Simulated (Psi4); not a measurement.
Single-point calculation, with input and output: SnNH$_{3}$Cl

- system: SnNH$_{3}$Cl, multiplicity 2, SMILES [NH2][SnH][Cl]
- method: PBE0/def2-TZVPP, UKS, core potentials def2 (Psi4 1.11)

The geometry comes from this level: PBE0-D4/def2-TZVP.

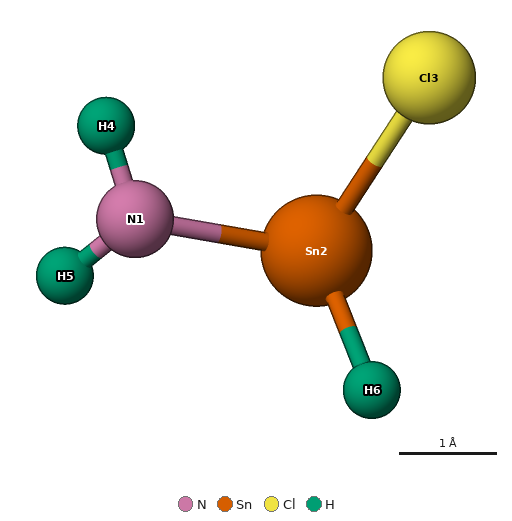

Figure 1. The structure (ball-and-stick view, seen on its broad side; atoms are numbered from 1 in the order of the input). Sticks mark near contacts. Bond lengths as drawn: Cl–Sn 2.35 Å, H–N 1.01 Å, H–Sn 1.74 Å and N–Sn 2.03 Å.

Input (run.py):
```python
import psi4

psi4.set_memory(1600000000)
psi4.set_num_threads(1)
psi4.set_output_file('psi4.out', False)

m = psi4.geometry("""
0 2
N     -0.560800     0.198400    -0.887000
Sn     0.076500    -0.457900     0.930400
Cl     2.396400    -0.597000     0.564900
H     -0.144200    -0.292200    -1.669500
H     -1.565100     0.217700    -1.018700
H     -0.160700     0.866800     2.033800
symmetry c1
""")

psi4.set_options({
    'basis': 'def2-TZVPP',
    'reference': 'uks',
    'scf_type': 'df',
    'guess': 'sap',
})

e, wfn = psi4.energy("PBE0", molecule=m, return_wfn=True)
print(f'total energy {e:.8f} hartree = {e * 27.211386:.5f} eV')
```

Machine: 1 thread of Intel Xeon (Sapphire Rapids), 16 GiB of memory available, shared host.

Launched with:
```bash
python run.py
```

What the program printed:
```
Psi4 1.11 release

   => Loading Basis Set <=

    Name: DEF2-TZVPP
    Role: ORBITAL
    Keyword: BASIS

    !!!  WARNING: ECP capability is in beta. Please check occupations closely.  !!!

         ---------------------------------------------------------
                                   SCF
                              UKS Reference
                        1 Threads,   1525 MiB Core
         ---------------------------------------------------------

  ==> Geometry <==

    Molecular point group: c1
    Full point group: C1

    Geometry (in Angstrom), charge = 0, multiplicity = 2:

       Center              X                  Y                   Z               Mass
    ------------   -----------------  -----------------  -----------------  -----------------
         N           -1.045008730240     0.618434439622    -1.574797058168    14.003074004430
         SN          -0.407708730240    -0.037865560378     0.242602941832   119.902201630000
         CL           1.912191269760    -0.176965560378    -0.122897058168    34.968852682000
         H           -0.628408730240     0.127834439622    -2.357297058168     1.007825032230
         H           -2.049308730240     0.637734439622    -1.706497058168     1.007825032230
         H           -0.644908730240     1.286834439622     1.346002941832     1.007825032230

  Running in c1 symmetry.

  Rotational constants: A =      0.29093  B =      0.09671  C =      0.07433 [cm^-1]
  Rotational constants: A =   8721.89863  B =   2899.34362  C =   2228.28167 [MHz]
  Nuclear repulsion =  174.918358267021830

  Charge       = 0
  Multiplicity = 2
  Electrons    = 49
  Nalpha       = 25
  Nbeta        = 24

  ==> Algorithm <==

  SCF Algorithm Type is DF.
  DIIS enabled.
  MOM disabled.
  Fractional occupation disabled.
  Guess Type is SAP.
  Energy threshold   = 1.00e-06
  Density threshold  = 1.00e-06
  Integral threshold = 1.00e-12

  ==> Primary Basis <==

  Basis Set: DEF2-TZVPP
    Blend: DEF2-TZVPP
    Number of shells: 59
    Number of basis functions: 165
    Number of Cartesian functions: 188
    Spherical Harmonics?: true
    Max angular momentum: 3

  Core potential: DEF2-TZVPP
    Number of shells: 4
    Number of ECP primitives: 18
    Number of ECP core electrons: 28
    Max angular momentum: 3

  ==> DFT Potential <==

   => LibXC <=

    Version 7.1.2

   => Composite Functional: PBE0 <=

    PBE0 Hyb-GGA Exchange-Correlation Functional

    Deriv               =              1
    GGA                 =           TRUE
    Meta                =          FALSE

    Exchange Hybrid     =           TRUE
    MP2 Hybrid          =          FALSE

   => Exchange Functionals <=

    0.7500   Perdew, Burke & Ernzerhof

   => Exact (HF) Exchange <=

    0.2500               HF

   => Correlation Functionals <=

    1.0000   Perdew, Burke & Ernzerhof

   => LibXC Density Thresholds  <==

    XC_HYB_GGA_XC_PBEH:  1.00E-15

   => Molecular Quadrature <=

    Radial Scheme          =       TREUTLER
    Pruning Scheme         =           NONE
    Nuclear Scheme         =       TREUTLER

    Blocking Scheme        =         OCTREE
    BS radius alpha        =              1
    Pruning alpha          =              1
    Radial Points          =             75
    Spherical Points       =            302
    Total Points           =         130632
    Total Blocks           =           1064
    Max Points             =            256
    Max Functions          =            162
    Weights Tolerance      =       1.00E-15

   => Loading Basis Set <=

    Name: (DEF2-TZVPP AUX)
    Role: JKFIT
    Keyword: DF_BASIS_SCF

  ==> Integral Setup <==

  DFHelper Memory: AOs need 0.100 GiB; user supplied 0.673 GiB.
  SCF_SUBTYPE=INCORE selected. In-core MEM_DF algorithm will be used.
  Using in-core AOs.

  ==> MemDFJK: Density-Fitted J/K Matrices <==

    J tasked:                   Yes
    K tasked:                   Yes
    wK tasked:                   No
    Memory [MiB]:               689
    Algorithm:                 Core
    Schwarz Cutoff:           1E-12
    Mask sparsity (%):       5.6860
    Fitting Condition:        1E-10

   => Auxiliary Basis Set <=

  Basis Set: (DEF2-TZVPP AUX)
    Blend: DEF2-UNIVERSAL-JKFIT
    Number of shells: 127
    Number of basis functions: 477
    Number of Cartesian functions: 617
    Spherical Harmonics?: true
    Max angular momentum: 5

  Cached 100.0% of DFT collocation blocks in 0.444 [GiB].

  Minimum eigenvalue in the overlap matrix is 1.1289061439E-03.
  Reciprocal condition number of the overlap matrix is 1.7564905365E-04.
    Using symmetric orthogonalization.

  ==> Pre-Iterations <==

  ==> SAP guess <==

   => Molecular Quadrature <=

    Radial Scheme          =       TREUTLER
    Pruning Scheme         =           NONE
    Nuclear Scheme         =       TREUTLER

    Blocking Scheme        =         OCTREE
    BS radius alpha        =              1
    Pruning alpha          =              1
    Radial Points          =             75
    Spherical Points       =            302
    Total Points           =         130631
    Total Blocks           =           1063
    Max Points             =            256
    Max Functions          =            162
    Weights Tolerance      =       1.00E-15

   -------------------------------------------------------
    Irrep   Nso     Nmo     Nalpha   Nbeta   Ndocc  Nsocc
   -------------------------------------------------------
     A        165     165      25      24      24       1
   -------------------------------------------------------
    Total     165     165      25      24      24       1
   -------------------------------------------------------

  ==> Iterations <==

                           Total Energy        Delta E     RMS |[F,P]|

   @DF-UKS iter   1:  -284.07802172108120   -2.84078e+02   3.53900e-01 ADIIS
   @DF-UKS iter   2:  -716.12975009753814   -4.32052e+02   4.74431e-02 DIIS/ADIIS
   @DF-UKS iter   3:  -694.78414256971564    2.13456e+01   4.59970e-02 DIIS/ADIIS
   @DF-UKS iter   4:  -710.69102658539759   -1.59069e+01   3.15484e-02 DIIS/ADIIS
   @DF-UKS iter   5:  -722.90909422433856   -1.22181e+01   1.63431e-02 DIIS/ADIIS
   @DF-UKS iter   6:  -729.72167151389203   -6.81258e+00   8.58493e-03 DIIS/ADIIS
   @DF-UKS iter   7:  -730.46015269883628   -7.38481e-01   4.87455e-03 DIIS/ADIIS
   @DF-UKS iter   8:  -730.77576922399555   -3.15617e-01   3.06728e-03 DIIS/ADIIS
   @DF-UKS iter   9:  -730.89360244964450   -1.17833e-01   1.01584e-03 DIIS/ADIIS
   @DF-UKS iter  10:  -730.90415956104346   -1.05571e-02   6.02229e-04 DIIS/ADIIS
   @DF-UKS iter  11:  -730.90833145866156   -4.17190e-03   2.25528e-04 DIIS/ADIIS
   @DF-UKS iter  12:  -730.90924217981797   -9.10721e-04   6.42656e-05 DIIS
   @DF-UKS iter  13:  -730.90931427389080   -7.20941e-05   1.37805e-05 DIIS
   @DF-UKS iter  14:  -730.90931941208760   -5.13820e-06   7.00720e-06 DIIS
   @DF-UKS iter  15:  -730.90932078041283   -1.36833e-06   3.32458e-06 DIIS
   @DF-UKS iter  16:  -730.90932114806628   -3.67653e-07   1.08731e-06 DIIS
   @DF-UKS iter  17:  -730.90932117829334   -3.02271e-08   4.86814e-07 DIIS
  Energy and wave function converged.

  ==> Post-Iterations <==

   Electrons on quadrature grid:
      Nalpha   =   24.9999962432 ; deviation = -3.757e-06
      Nbeta    =   23.9999984142 ; deviation = -1.586e-06
      Ntotal   =   48.9999946574 ; deviation = -5.343e-06

   @Spin Contamination Metric:   6.379129700E-03
   @S^2 Expected:                7.500000000E-01
   @S^2 Observed:                7.563791297E-01
   @S   Expected:                5.000000000E-01
   @S   Observed:                5.000000000E-01

    Orbital Energies [Eh]
    ---------------------

    Alpha Occupied:

       1A   -101.676783     2A    -14.390631     3A     -9.503103
       4A     -7.235225     5A     -7.230281     6A     -7.229842
       7A     -5.163432     8A     -3.497842     9A     -3.495756
      10A     -3.492454    11A     -1.067762    12A     -1.063356
      13A     -1.061033    14A     -1.058053    15A     -1.056980
      16A     -0.875165    17A     -0.809871    18A     -0.524390
      19A     -0.507262    20A     -0.390115    21A     -0.368145
      22A     -0.337601    23A     -0.320929    24A     -0.314091
      25A     -0.231860

    Alpha Virtual:

      26A     -0.023107    27A     -0.004570    28A      0.037617
      29A      0.065582    30A      0.083694    31A      0.096236
      32A      0.132332    33A      0.138209    34A      0.172428
      35A      0.187708    36A      0.215852    37A      0.217768
      38A      0.266197    39A      0.305454    40A      0.329018
      41A      0.333230    42A      0.371998    43A      0.387055
      44A      0.397795    45A      0.420413    46A      0.437083
      47A      0.453195    48A      0.473560    49A      0.485784
      50A      0.492201    51A      0.507957    52A      0.523666
      53A      0.557316    54A      0.568997    55A      0.603234
      56A      0.656923    57A      0.681908    58A      0.696306
      59A      0.743061    60A      0.804258    61A      0.835279
      62A      0.843413    63A      0.926063    64A      0.938991
      65A      0.948318    66A      0.971774    67A      0.995920
      68A      1.004204    69A      1.020243    70A      1.048954
      71A      1.053829    72A      1.083380    73A      1.099782
      74A      1.121813    75A      1.145132    76A      1.232747
      77A      1.249202    78A      1.289407    79A      1.461121
      80A      1.516206    81A      1.539369    82A      1.573332
      83A      1.599036    84A      1.674951    85A      1.777421
      86A      1.790555    87A      1.869496    88A      1.891912
      89A      1.906292    90A      2.082025    91A      2.092441
      92A      2.105032    93A      2.113575    94A      2.123511
      95A      2.150006    96A      2.154183    97A      2.171157
      98A      2.206204    99A      2.218059   100A      2.274297
     101A      2.278299   102A      2.293451   103A      2.371669
     104A      2.393390   105A      2.427927   106A      2.448559
     107A      2.511222   108A      2.522939   109A      2.554282
     110A      2.628129   111A      2.711699   112A      2.828380
     113A      2.950532   114A      3.136438   115A      3.182647
     116A      3.221895   117A      3.230241   118A      3.263790
     119A      3.321794   120A      3.360274   121A      3.374804
     122A      3.449895   123A      3.503734   124A      3.578639
     125A      3.613734   126A      3.757009   127A      3.784993
     128A      3.811277   129A      3.829238   130A      3.858768
     131A      3.886297   132A      3.939319   133A      3.967132
     134A      4.083970   135A      4.251840   136A      4.388746
     137A      4.465062   138A      4.476723   139A      4.573869
     140A      4.753659   141A      4.783449   142A      4.974890
     143A      5.407615   144A      5.463646   145A      5.497961
     146A      5.653210   147A      5.696804   148A      5.947960
     149A      6.411744   150A      6.446042   151A      8.096341
     152A      8.103392   153A      8.172202   154A      8.188854
     155A      8.228191   156A     10.778404   157A     10.785912
     158A     10.957331   159A     24.995043   160A     32.323865
     161A     36.358889   162A     36.902111   163A     37.037334
     164A     37.118003   165A    113.633541

    Beta Occupied:

       1A   -101.676077     2A    -14.385303     3A     -9.502454
       4A     -7.233651     5A     -7.229491     6A     -7.229219
       7A     -5.161458     8A     -3.496187     9A     -3.492634
      10A     -3.492039    11A     -1.065068    12A     -1.060329
      13A     -1.056981    14A     -1.055752    15A     -1.053776
      16A     -0.862271    17A     -0.805312    18A     -0.509185
      19A     -0.504023    20A     -0.379976    21A     -0.352918
      22A     -0.326828    23A     -0.317308    24A     -0.288290

    Beta Virtual:

      25A     -0.127642    26A     -0.011295    27A      0.005650
      28A      0.055948    29A      0.072946    30A      0.089548
      31A      0.103503    32A      0.141934    33A      0.143931
      34A      0.183428    35A      0.201107    36A      0.222109
      37A      0.233621    38A      0.273044    39A      0.315338
      40A      0.336509    41A      0.342534    42A      0.377064
      43A      0.392442    44A      0.403376    45A      0.426983
      46A      0.441566    47A      0.456161    48A      0.478847
      49A      0.493085    50A      0.495262    51A      0.515104
      52A      0.533236    53A      0.563067    54A      0.575053
      55A      0.612962    56A      0.671372    57A      0.692509
      58A      0.710015    59A      0.753958    60A      0.811576
      61A      0.843736    62A      0.855952    63A      0.931431
      64A      0.950526    65A      0.952154    66A      0.982659
      67A      1.000625    68A      1.016214    69A      1.030141
      70A      1.066541    71A      1.071244    72A      1.096967
      73A      1.110246    74A      1.130385    75A      1.156159
      76A      1.240934    77A      1.251262    78A      1.295740
      79A      1.473825    80A      1.521943    81A      1.545417
      82A      1.582535    83A      1.604814    84A      1.683176
      85A      1.778995    86A      1.792676    87A      1.873099
      88A      1.894255    89A      1.909998    90A      2.086828
      91A      2.096259    92A      2.109760    93A      2.115102
      94A      2.127509    95A      2.153234    96A      2.159055
      97A      2.174670    98A      2.211978    99A      2.226405
     100A      2.277040   101A      2.280025   102A      2.300148
     103A      2.377597   104A      2.400910   105A      2.434445
     106A      2.455815   107A      2.518648   108A      2.529450
     109A      2.560227   110A      2.635899   111A      2.728220
     112A      2.833222   113A      2.956811   114A      3.140297
     115A      3.189122   116A      3.230982   117A      3.245663
     118A      3.280676   119A      3.322107   120A      3.361170
     121A      3.391916   122A      3.466253   123A      3.513766
     124A      3.582175   125A      3.619043   126A      3.764320
     127A      3.802797   128A      3.821077   129A      3.835210
     130A      3.880882   131A      3.898559   132A      3.944267
     133A      3.972730   134A      4.092437   135A      4.255047
     136A      4.389535   137A      4.477917   138A      4.497490
     139A      4.582906   140A      4.770618   141A      4.795497
     142A      4.987521   143A      5.411485   144A      5.473751
     145A      5.502577   146A      5.656958   147A      5.706886
     148A      5.949058   149A      6.414202   150A      6.450095
     151A      8.096902   152A      8.104073   153A      8.173492
     154A      8.189582   155A      8.229394   156A     10.780142
     157A     10.786423   158A     10.959293   159A     24.996159
     160A     32.328774   161A     36.359577   162A     36.905169
     163A     37.040498   164A     37.118186   165A    113.633931

    Final Occupation by Irrep:
              A
    DOCC [    24 ]
    SOCC [     1 ]
    NA   [    25 ]
    NB   [    24 ]

  @DF-UKS Final Energy:  -730.90932117829334

   => Energetics <=

    Nuclear Repulsion Energy =            174.9183582670218300
    One-Electron Energy =               -1437.2707125902659300
    Two-Electron Energy =                 572.5228502467567751
    DFT Exchange-Correlation Energy =     -41.0798171018060501
    Empirical Dispersion Energy =           0.0000000000000000
    VV10 Nonlocal Energy =                  0.0000000000000000
    Total Energy =                       -730.9093211782933395

  UHF NO Occupations:
  HONO-2 :   23  A 1.9989656
  HONO-1 :   24  A 1.9981902
  HONO-0 :   25  A 1.0000000
  LUNO+0 :   26  A 0.0018098
  LUNO+1 :   27  A 0.0010344
  LUNO+2 :   28  A 0.0001310
  LUNO+3 :   29  A 0.0000635

Computation Completed

Properties will be evaluated at   0.000000,   0.000000,   0.000000 [a0]

Properties computed using the SCF density matrix

 Multipole Moments:

 ------------------------------------------------------------------------------------
     Multipole            Electronic (a.u.)      Nuclear  (a.u.)        Total (a.u.)
 ------------------------------------------------------------------------------------

 L = 1.  Multiply by 2.5417464519 to convert [e a0] to [Debye]
 Dipole X            :        -25.6267285           24.3774145           -1.2493139
 Dipole Y            :         -5.0852786            4.7998808           -0.2853978
 Dipole Z            :         19.6936465          -19.8295687           -0.1359222
 Magnitude           :                                                    1.2886862

 ------------------------------------------------------------------------------------

	total time  =         16 seconds =       0.27 minutes
```

Standard output:
```
total energy -730.90932118 hartree = -19889.05567 eV
```

Results in brief:

| quantity | value |
| --- | --- |
| outcome | converged |
| total energy | −730.909321 hartree |
| basis functions | 165 |
| ⟨S²⟩ | 0.756 |
| dipole moment | 3.28 D |
| wall time | 17 s |
| peak memory | 0.77 GiB |
